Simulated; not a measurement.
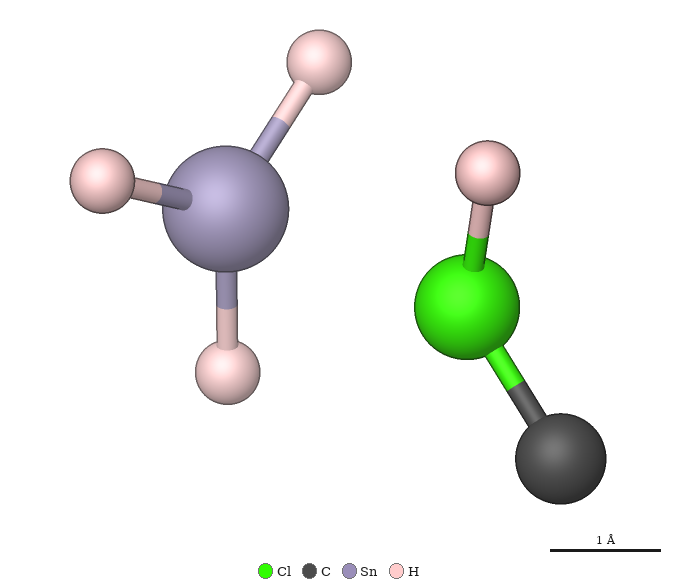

Starting geometry of the run.

The calculation was set up as follows.

```yaml
crystal:
  periodic: [false, false, false]
  atoms:
    - {symbol: Cl, position_ang: [-0.793040, -1.340875, 0.155232]}
    - {symbol: C, position_ang: [-2.118074, -1.764371, 1.010842]}
    - {symbol: Sn, position_ang: [0.700728, 1.225912, -0.123617]}
    - {symbol: H, position_ang: [0.012272, -2.275460, -0.756157]}
    - {symbol: H, position_ang: [0.466756, 1.353034, -1.814133]}
    - {symbol: H, position_ang: [-0.372644, 2.015275, 0.946533]}
    - {symbol: H, position_ang: [2.182905, 0.601620, 0.461349]}
basis:
  gaussian: {orbitals: def2-TZVP}
total_charge: 1
hamiltonian: {xc: pbe0, dispersion: d4}
relax: {f_tol: 0.005, max_steps: 200}
```

It was started with:

```sh
dft run in.yaml --threads 2 --pin off --events-out ev --progress --plain --max-ram 4352MiB
```

Output (its end):

```
mean field -19435.41871690 eV, -714.2384640462 hartree, gradient 1.8e-5 eV, S^2 0.000000; 1 other end points of the search recorded, 0 dependent functions left out
the calculation of the forces begins
reference -19435.41875621 eV, -714.2384654907 hartree; 24, 24 occupied and 118, 118 virtual orbitals, 1085 factors
Total energy: -19435.51988971 eV, -714.2421820783 hartree
Atom 0 at    -0.722993    -1.283074     0.121600 Å, force     0.000940     0.002036    -0.000023 eV/Å
Atom 1 at    -2.036283    -1.660051     0.983642 Å, force     0.000076     0.000147    -0.000025 eV/Å
Atom 2 at     0.670906     1.160738    -0.122713 Å, force    -0.001073    -0.001013     0.000474 eV/Å
Atom 3 at    -0.022200    -2.197370    -0.704307 Å, force    -0.000002    -0.001333    -0.000430 eV/Å
Atom 4 at     0.457141     1.321963    -1.788859 Å, force     0.000095    -0.000025     0.000287 eV/Å
Atom 5 at    -0.415434     1.891449     0.937969 Å, force     0.000193     0.000074    -0.000122 eV/Å
Atom 6 at     2.147767     0.581480     0.452717 Å, force    -0.000230     0.000115    -0.000161 eV/Å
Dipole moment:     0.388438     0.018605    -0.285439 e Å
```

The PBE0-D4/def2-TZVP run behind this (7 atoms in its input) took 34 s of wall time on 2 threads of Arm Neoverse V2. The host was shared, and the program was a development build.
